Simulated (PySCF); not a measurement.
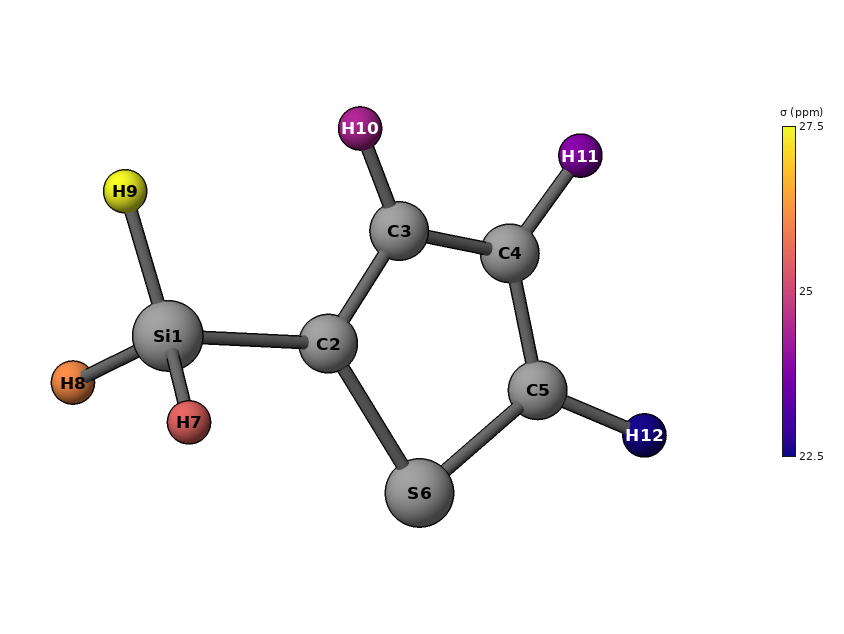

Atoms are coloured by their isotropic NMR shieldings (H only, the others grey). Geometry: a frame of a GFN2-xTB molecular-dynamics simulation, not a minimum. Level of theory: GIAO PBE0/pcSseg-1 NMR shielding, non-relativistic, gas phase (PySCF 2.14.0).

List the isotropic NMR shieldings of the H atoms.

```csv
atom,σ (ppm)
H7,25.49
H8,26.11
H9,27.45
H10,24.44
H11,23.85
H12,22.56
```

Timing: the PBE0/pcSseg-1 NMR shielding run behind this (12 atoms in its input) took 34 s (wall time) on one thread (processor not recorded).
